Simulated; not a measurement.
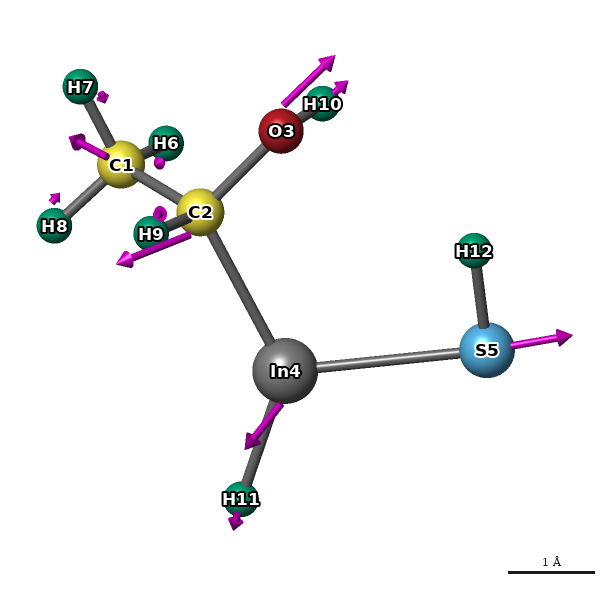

Arrows show the forces on the atoms, 3 Å of arrow for 1 eV/Å; forces under a tenth of the largest aren't drawn. Level of theory: B3LYP-D4/def2-TZVPP.

On which atom is the force largest, and how large is it?

Answer. On C2: 0.36 eV/Å.

Which bond do the forces act along most?

Answer. C2–O3, now 1.416 Å: the forces push its atoms apart, so a first step downhill lengthens it.

List the force components in the frame of the picture (x right, y up, z towards the viewer), in eV/Å.

| atom | Fx | Fy | Fz |
| --- | --- | --- | --- |
| C1 | −0.15 | 0.08 | −0.15 |
| C2 | −0.29 | −0.12 | 0.18 |
| O3 | 0.20 | 0.20 | 0.06 |
| In4 | −0.14 | −0.18 | −0.07 |
| S5 | 0.24 | 0.04 | 0.04 |
| H6 | −0.03 | −0.01 | 0.04 |
| H7 | 0.02 | −0.04 | −0.03 |
| H8 | 0.03 | 0.04 | 0.01 |
| H9 | 0.04 | 0.01 | −0.06 |
| H10 | 0.06 | 0.05 | 0.02 |
| H11 | −0.02 | −0.07 | −0.03 |
| H12 | 0.03 | −0.01 | −0.01 |

Cost: the B3LYP-D4/def2-TZVPP single point behind this (12 atoms in its input) needed 2.6 s (wall time) on one NVIDIA H100 GPU, with 2 threads of AMD EPYC 7R13. The host and GPU were shared, so the time is rough. The program was a development build.
